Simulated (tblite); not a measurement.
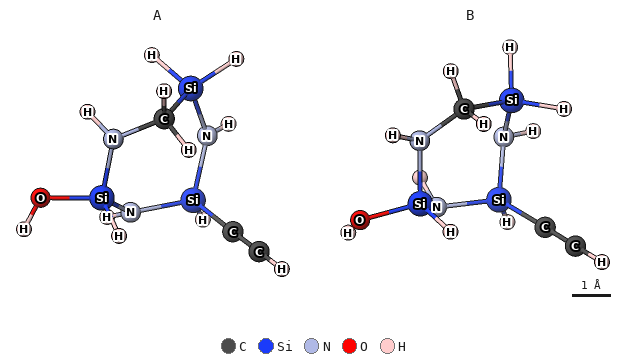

Two geometries of C$_{3}$H$_{11}$N$_{3}$OSi$_{3}$, drawn at one scale. One is the start of a relaxation, the other its converged end. Style: ball-and-stick. Shown at a tilt.

The calculation used GFN2-xTB geometry optimisation, gas phase in tblite 0.8.0. 

> Which one is relaxed?

Structure A is the relaxed one. An H atom moves most after the best rigid fit: 1.39 Å. By element the largest moves are H 1.39 Å, O 0.67 Å, N 0.50 Å, C 0.46 Å, Si 0.38 Å. Among the contacts that change: Si–Si 2.851 → 3.153 Å, N–Si 1.652 → 1.741 Å, N–Si 1.691 → 1.744 Å, N–Si 1.676 → 1.724 Å. Bond angles that change, for instance: Si–N–Si 114.1° → 130.5°, N–Si–N 102.8° → 116.9°, C–Si–N 120.3° → 107.3°. Among other motions, torsion angles change about O–Si by about 70°, C–Si by about 65°. Over 175 geometry steps the energy falls by 1.198 eV.

The GFN2-xTB geometry optimisation behind this (21 atoms in its input) took 3.8 s (wall time) on one thread of Arm Neoverse N1, with a peak memory of 0.18 GiB. The host was shared with other jobs, which can slow a run.
